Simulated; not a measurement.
# CH7Cl2FSi2: the cost of one run

The runs use an electronic-structure code, Gaussian basis; PBE0-D4, def2-SVP first, then def2-TZVP.

152 further runs of the same task are left out: 152 set aside as unsound or not needed.

## Step 1: Starting geometry

The guess: 13 atoms, charge 0, spin multiplicity 1.

Atoms are counted from 1 here; the program's logs count them from 0.

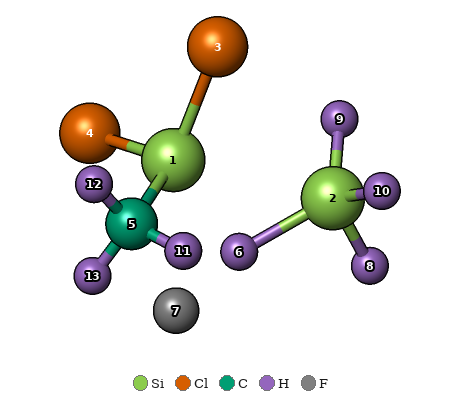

As it starts; silicon green, chlorine orange, carbon teal, hydrogen purple, fluorine grey; atoms are numbered from 1 in the order of the file.

Coordinates:

```mol
CH7Cl2FSi2
  3D, bonds by distance, orders not assigned

 13 10  0  0  0  0  0  0  0  0999 V2000
   -0.8281    0.1699   -0.4201 Si  0  0
    0.7283   -1.7601    0.8777 Si  0  0
   -1.1118   -1.0817   -2.0234 Cl  0  0
   -2.5986    0.3955    0.4856 Cl  0  0
   -0.0077    1.7492   -1.0677 C   0  0
    0.3218   -0.1320    1.1944 H   0  0
    0.1862    1.1013    1.7562 F   0  0
    1.3925   -1.8959    2.1761 H   0  0
   -0.2891   -2.8055    0.7903 H   0  0
    1.7210   -1.9545   -0.1771 H   0  0
    1.0464    1.5882   -1.2742 H   0  0
   -0.4815    2.0838   -1.9879 H   0  0
   -0.0795    2.5418   -0.3298 H   0  0
  1  3  8  0
  1  4  8  0
  1  5  8  0
  2  6  8  0
  2  8  8  0
  2  9  8  0
  2 10  8  0
  5 11  8  0
  5 12  8  0
  5 13  8  0
M  END
```

Distances that are to change: Si1–F7 2.58 Å, Si2–H6 1.71 Å, Si1–Si2 2.80 Å, H6–F7 1.36 Å.

## Step 2: Constrained relaxation of the guess

Input file hold/in.yaml:

```yaml
crystal:
  periodic: [false, false, false]
  atoms:
    - {symbol: Si, position_ang: [-0.828100, 0.169900, -0.420100]}
    - {symbol: Si, position_ang: [0.728300, -1.760100, 0.877700]}
    - {symbol: Cl, position_ang: [-1.111800, -1.081700, -2.023400]}
    - {symbol: Cl, position_ang: [-2.598600, 0.395500, 0.485600]}
    - {symbol: C, position_ang: [-0.007700, 1.749200, -1.067700]}
    - {symbol: H, position_ang: [0.321800, -0.132000, 1.194400]}
    - {symbol: F, position_ang: [0.186200, 1.101300, 1.756200]}
    - {symbol: H, position_ang: [1.392500, -1.895900, 2.176100]}
    - {symbol: H, position_ang: [-0.289100, -2.805500, 0.790300]}
    - {symbol: H, position_ang: [1.721000, -1.954500, -0.177100]}
    - {symbol: H, position_ang: [1.046400, 1.588200, -1.274200]}
    - {symbol: H, position_ang: [-0.481500, 2.083800, -1.987900]}
    - {symbol: H, position_ang: [-0.079500, 2.541800, -0.329800]}
basis:
  gaussian: {orbitals: def2-SVP}
hamiltonian: {xc: pbe0, dispersion: d4}
relax: {f_tol: 0.04, max_steps: 150, escape_saddle: false, constraints: [{distance: [0, 6]}, {distance: [1, 5]}, {distance: [0, 1]}, {distance: [5, 6]}]}
```

Launch:

```sh
$ dft run in.yaml --threads 4 --pin off --events-out ev --progress --plain --max-ram 66560MiB --backend cpu
```

**Question.** How long does this run take on 4 threads of AMD EPYC 7R13, shared host?

About 17 s.
